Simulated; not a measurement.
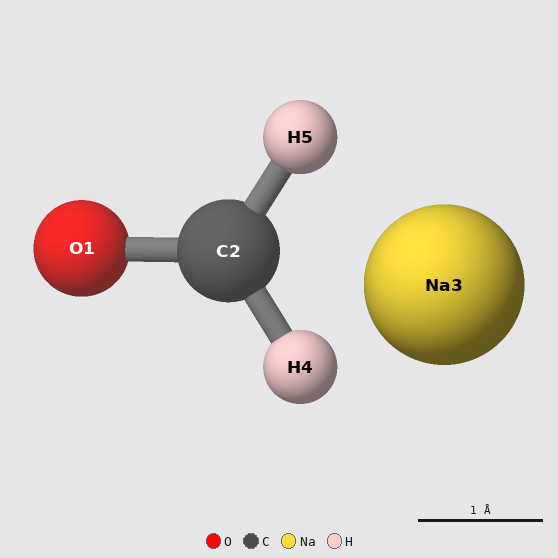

Atoms carry their numbers in the input. Charge −1, singlet. The computed structure is the end point of a PBE0-D4/def2-TZVPD optimisation. No frequency run is at hand to confirm it as a minimum.

Q: Describe the coordination of atom 2.

A: C2 has 3 neighbours (O1 at 1.21, H4 at 1.11, H5 at 1.11 Å); the arrangement is trigonal planar.

The PBE0-D4/def2-TZVPD relaxation behind this (5 atoms in its input) took 61 s of wall time on 2 threads of Intel Xeon Platinum 8259CL. The host was shared, and the program was a development build.
